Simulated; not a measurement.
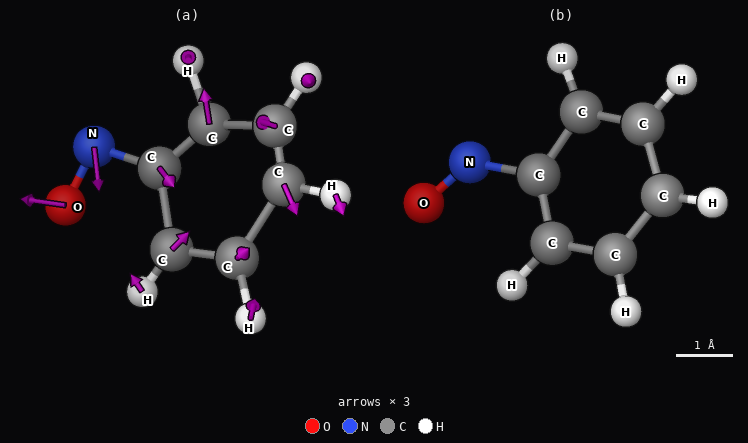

The structure of C₆H₅NO before (left) and after (right) a relaxation, at one scale. The purple arrows give the displacements, 3 times their true length.

Style: ball-and-stick. Shown at a tilt.

Method: RKS B97/def2-TZVPP.

The input:
```yaml
crystal:
  periodic: [false, false, false]
  atoms:
    - {symbol: O, position_ang: [0.446093, -1.770593, 2.368492]}
    - {symbol: N, position_ang: [-0.200011, -0.772274, 2.393471]}
    - {symbol: C, position_ang: [-0.156057, -0.381102, 1.035954]}
    - {symbol: C, position_ang: [-0.766185, 0.602051, 0.573103]}
    - {symbol: C, position_ang: [-0.674040, 1.460380, -0.702574]}
    - {symbol: C, position_ang: [-0.120143, 0.834935, -1.395359]}
    - {symbol: C, position_ang: [0.733043, -0.512783, -1.244824]}
    - {symbol: C, position_ang: [0.814183, -1.063162, -0.007479]}
    - {symbol: H, position_ang: [-1.272892, 1.222241, 1.504759]}
    - {symbol: H, position_ang: [-1.486839, 2.120869, -0.710757]}
    - {symbol: H, position_ang: [-0.112870, 1.254851, -2.423403]}
    - {symbol: H, position_ang: [1.561137, -0.864438, -2.141460]}
    - {symbol: H, position_ang: [1.289182, -1.882403, 0.137286]}
basis:
  gaussian: {orbitals: def2-TZVPP, fitting: {mean_field: def2-universal-jkfit}}
hamiltonian: {xc: {name: B97}}
scf: {lower_state_search: off}
relax: {f_tol: 0.001, max_steps: 3}
```

Launched with:
```bash
dft run in.yaml --threads 2 --pin off --events-out ev --progress --plain --max-ram 32768MiB --backend cuda --devices 0, --max-vram 18GiB
```

What changed between the two?

The relaxation stopped without meeting its thresholds, so the last structure isn't shown to be converged. The input was poor on purpose: steps. Over 2 geometry steps the energy falls by 6.862 eV. The largest force component goes from 23 to 4.7 eV/Å. O1 moves most after the best rigid fit: 0.32 Å. Largest moves by element: O 0.32 Å, N 0.28 Å, C 0.25 Å, H 0.20 Å. Some distances before and after: C4–C6 2.085 → 2.428 Å, C5–C6 1.085 → 1.423 Å, C3–C8 1.580 → 1.323 Å, C6–C7 1.602 → 1.395 Å. Among the angles between lasting bonds that change: O1–N2–C3 101.3° → 131.5°, C6–C5–H10 139.0° → 115.4°, C3–C4–C5 135.9° → 114.4°.

Time and hardware: the run behind this (13 atoms in its input) lasted 12 s of wall time on one NVIDIA H100 GPU, with 2 threads of AMD EPYC 7R13. The host and GPU were shared, so the time is rough. The program was a development build.
